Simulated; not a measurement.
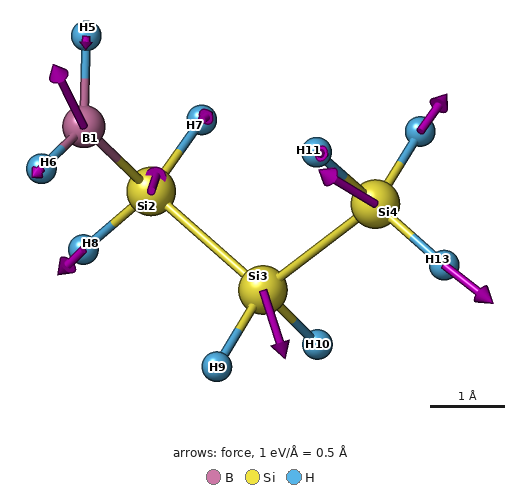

Starting geometry of BSi3H9 (coarse preliminary run) with the computed forces as purple arrows. A ball-and-stick model, seen from a free direction.

The start comes from a force field.

Method: RKS PBE-D4/def2-SVP. Set-up: force threshold 0.03 eV/Å; at most 200 steps.

> Is this structure relaxed? If not, where do the atoms go?

It isn't relaxed: the largest force vector, on the B atom, is 2.51 eV/Å. The final displacements have little in common with the starting forces (cosine between the two patterns 0.27). The largest move after the best rigid fit is that of an H atom, 0.74 Å. By element the largest moves are H 0.74 Å, Si 0.21 Å, B 0.09 Å. Near-neighbour distances that change, for instance: Si–Si 2.211 → 2.381 Å, Si–Si 2.239 → 2.353 Å, B–Si 1.875 → 1.987 Å, H–Si 1.415 → 1.506 Å. Bond angles that change, for instance: B–Si–Si 108.8° → 98.8°, B–Si–H 110.9° → 116.6°, H–Si–H 113.5° → 108.8°. Among other motions, groups turn about B–Si by about 30°. Over 8 accepted moves (9 points after the start) the energy falls by 62.2 kJ/mol. The largest force component goes from 2.3 to 0.025 eV/Å. The line search rejected the trial step at point 4 of the run, counted from 0. The run took 13 s on 4 threads of Arm Neoverse V1, on a shared host.
